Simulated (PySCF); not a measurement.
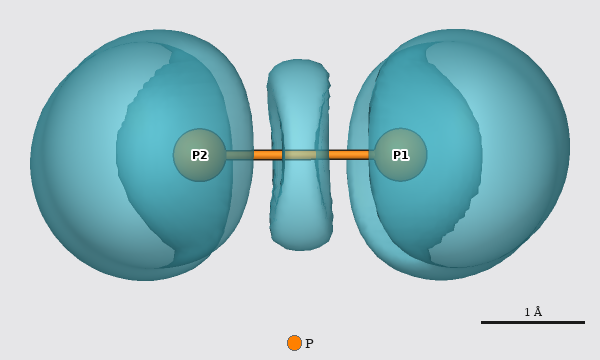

The picture shows: P2 (charge −1, doublet). Isosurface of the ELF at 0.75 (cyan), seen from one side. Only the valence region is drawn (cores and ρ < 0.01 e/Å³ removed).

Computed with PySCF, PBE0/aug-cc-pVDZ(-PP), non-relativistic Hamiltonian with scalar-relativistic core potentials where named, at a bond length of 1.978 Å.

Question: Identify the bonds, lone pairs and shells in this picture.

Answer: The surface consists of one region between bonded P–P atoms (shared pairs) and two lobes on P, pointing away from the bonds (non-bonding electrons).

Values along some short contacts:
P–P (1.98 Å): the ELF peaks at about 0.85 between the atoms (a covalent bond).
